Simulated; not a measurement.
# C5H10O2 (SMILES CCC(C)C(=O)O): what the fields show

Input file:

```
crystal:
  periodic: [false, false, false]
  atoms:
    - {symbol: C, position_ang: [2.046065, -0.141996, 0.287742]}
    - {symbol: C, position_ang: [0.706746, -0.833526, 0.104546]}
    - {symbol: C, position_ang: [-0.348143, 0.044090, -0.567225]}
    - {symbol: C, position_ang: [-1.662418, -0.706005, -0.764090]}
    - {symbol: C, position_ang: [-0.589567, 1.313337, 0.209268]}
    - {symbol: O, position_ang: [-0.488896, 2.428924, -0.224531]}
    - {symbol: O, position_ang: [-0.956366, 1.072861, 1.483024]}
    - {symbol: H, position_ang: [2.450411, 0.198672, -0.669043]}
    - {symbol: H, position_ang: [2.777036, -0.815795, 0.739191]}
    - {symbol: H, position_ang: [1.959830, 0.732590, 0.938085]}
    - {symbol: H, position_ang: [0.831993, -1.729457, -0.512312]}
    - {symbol: H, position_ang: [0.322293, -1.172242, 1.071193]}
    - {symbol: H, position_ang: [0.027213, 0.376860, -1.538631]}
    - {symbol: H, position_ang: [-1.495648, -1.588193, -1.385984]}
    - {symbol: H, position_ang: [-2.409924, -0.081419, -1.257665]}
    - {symbol: H, position_ang: [-2.068789, -1.035705, 0.194059]}
    - {symbol: H, position_ang: [-1.101814, 1.937006, 1.892374]}
basis:
  gaussian: {orbitals: def2-TZVPP}
hamiltonian: {xc: pbe0, dispersion: d4}
output: {orbitals: {seedname: orbitals}}
```

Launched as:

```sh
dft run in.yaml --threads 2 --pin off --events-out ev --progress --plain --max-ram 20480MiB --backend cuda --devices 0, --max-vram 18GiB
```

Geometry: PBE0-D4/def2-TZVP.

Level of theory: RKS PBE0-D4/def2-TZVPP.

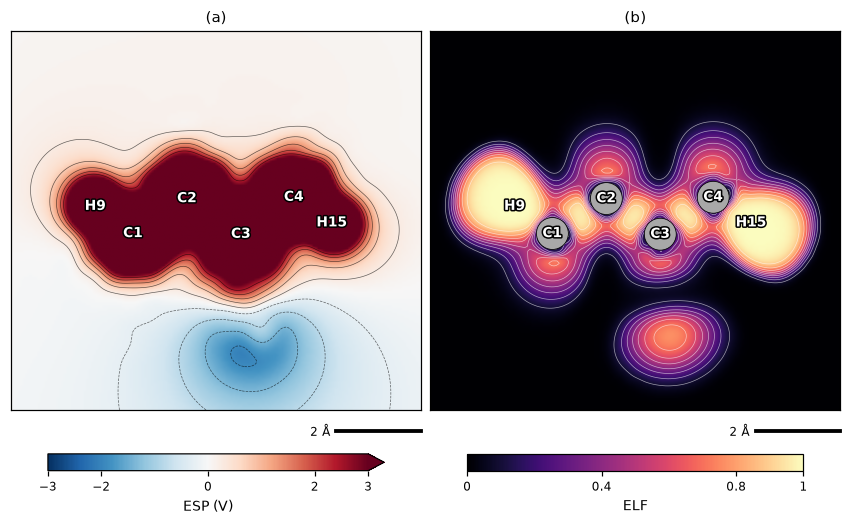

Figure 1. (a) molecular electrostatic potential; (b) electron localisation function on the plane of atoms C2, C1 and H9. Grey discs cover the atomic cores in the ELF map.

### Describe what can be read from this map.

The plane passes through C and H nuclei. C–C (1.52 Å): the ELF peaks at about 0.95 between the atoms (a covalent bond). C–H (1.09 Å): the ELF climbs to about 1 towards the hydrogen, as it does in any bond to H; an ordinary covalent bond to hydrogen. In this plane, outside the dense part of the molecule, the potential is most negative (−2.0 V) near O6, which lies off the plane.

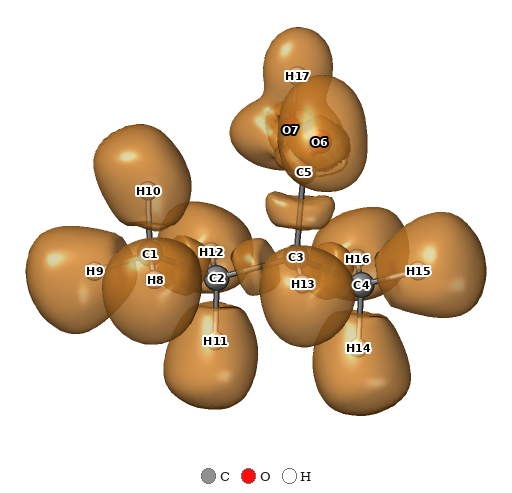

Figure 2. Isosurface of the ELF at 0.75 (orange), seen at a tilt. Core shells and regions of very low density are left out.

### What do the ELF domains correspond to?

The ELF exceeds this value in four regions between bonded C–C atoms (shared pairs), nine regions around hydrogen nuclei, one region on O in which the atom's valence shell and bonds are merged and one joined region spread over several atoms (H, O), in which their bonds and any lone pairs are merged.


C–O (1.20 Å): the ELF peaks at about 0.85 between the atoms: a short, multiple covalent bond. C–C (1.51 Å): the ELF peaks at about 0.95 between the atoms; a covalent bond.

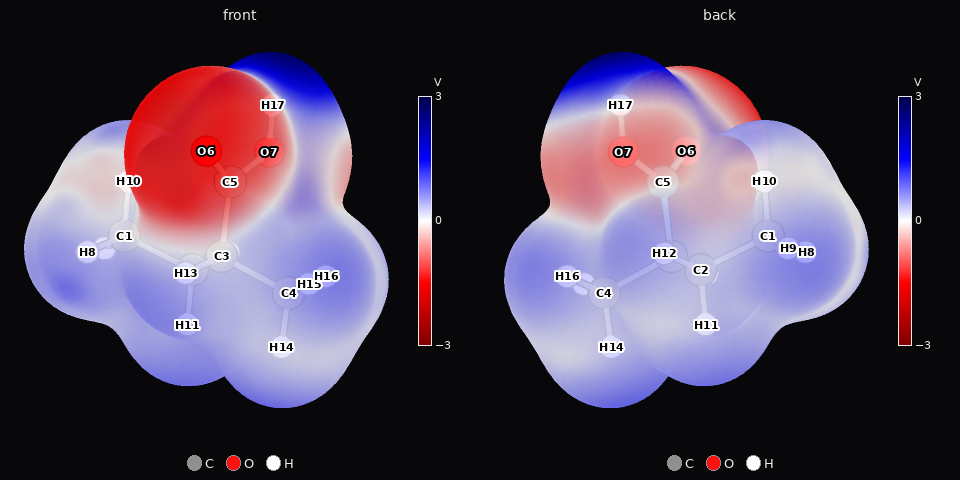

Figure 3. The molecular electrostatic potential painted on the density surface at 0.002 e/bohr³, seen from the front and from behind; red is negative and blue positive.

### Where is the surface potential most negative and most positive?

The most negative region (about −1.7 V) lies over O6, the most positive (about +2.6 V) over H17. O6 is a likely acceptor of a hydrogen bond.

The PBE0-D4/def2-TZVPP single point behind this (17 atoms in its input) took 2.2 s on one NVIDIA H100 GPU, with 2 threads of AMD EPYC 7R13. The host and GPU were shared, and the program was a development build.
